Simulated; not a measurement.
**HfZnB5: from a guess to a relaxed structure**

The task: take a trial cell of HfZnB5 to zero force and stress.

Computed with an electronic-structure code (DFT PBE, scalar-relativistic, plane waves, PAW, unless a step's input says otherwise).

**1. The structure to begin with**

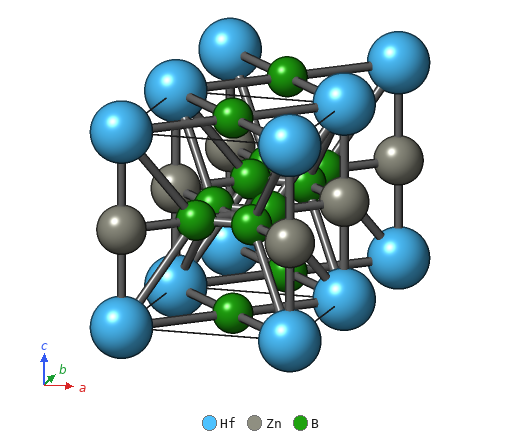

Start, viewed slightly off an axis; hafnium blue, zinc grey, boron green. 1×2×1 cells are drawn. Atoms on the faces are drawn again on the opposite ones.

Coordinates:

```
Hf Zn B
1.0
     3.75672    0.00000    0.00000
     0.00000    3.75672    0.00000
     0.00000    0.00000    4.27578
Hf Zn B
1 1 5
Direct
  0.00000 0.00000 0.00000
  0.00000 0.00000 0.50000
  0.66510 0.66510 0.50000
  0.33490 0.33490 0.50000
  0.33490 0.66510 0.50000
  0.66510 0.33490 0.50000
  0.50000 0.50000 0.00000
```

Recipe of the guess: random cell by space group and Wyckoff sites (P4/mmm, No. 123). Lengths come from tabulated atomic sizes and are only a guess.

**2. Probe: one point on a coarse mesh**

Input file input.yaml:

```yaml
crystal:
  lattice:
    - [3.75671854, 0.0, 0.0]
    - [0.0, 3.75671854, 0.0]
    - [0.0, 0.0, 4.27577708]
  atoms:
    - { symbol: Hf, position: [0.0, 0.0, 0.0] }
    - { symbol: Zn, position: [0.0, 0.0, 0.5] }
    - { symbol: B, position: [0.66510166, 0.66510166, 0.5] }
    - { symbol: B, position: [0.33489834, 0.33489834, 0.5] }
    - { symbol: B, position: [0.33489834, 0.66510166, 0.5] }
    - { symbol: B, position: [0.66510166, 0.33489834, 0.5] }
    - { symbol: B, position: [0.5, 0.5, 0.0] }
basis:
  ecutwfc: 420
kpoints:
  mp_grid: { grid: [4, 4, 4] }
hamiltonian:
  xc: pbe
scf:
  occupations: { method: gaussian, width: 0.1 }
  lower_state_search: "off"
output:
  forces: true
  stress: true
  eigenvalues: true
```

Run with:

```sh
$ dft run input.yaml --threads 1 --pin off --max-ram 2560MiB --backend cpu --events-out ev --progress --plain --runs-dir out
```

Log (excerpt; [...] marks lines left out):

```text
[...]
SCF converged after 9 iterations
Free energy (F): -19793.862362 eV
[...]
E sigma→0 (E₀):  -19793.855679 eV
Entropy (-TS):   -0.013367 eV (-1.910 meV/atom)
Fermi energy:    15.957851 eV
[...]
--- Forces (eV/Å), atoms counted from 1 ---
  atom   1  Hf     0.00000000    -0.00000000     0.00000000
  atom   2  Zn     0.00000000     0.00000000     0.00000000
  atom   3  B     15.50727614    15.50727614     0.00000000
  atom   4  B    -15.50727614   -15.50727614     0.00000000
  atom   5  B    -15.50727614    15.50727614     0.00000000
  atom   6  B     15.50727614   -15.50727614     0.00000000
  atom   7  B      0.00000000     0.00000000     0.00000000
[...]
--- Stress (GPa, compression-positive) ---
      177.312914       0.000000       0.000000
        0.000000     177.312914       0.000000
        0.000000       0.000000      72.910759
  P = ⅓ Tr σ = 142.5122 GPa (1425.122 kbar)
--- Band table (eV; the first three rows and the last of 18) ---
[...]
```

It took 7.7 s on 1 thread of Intel Xeon at 2.50GHz (Skylake/Cascade Lake), shared host; peak memory 0.39 GiB.

The probe gives pressure 142.5 GPa, largest force 21.93 eV/Å, gap on this mesh none (metal). A guess like this is first relaxed loosely on the coarse mesh.

(Continued in part 2 of 3.)
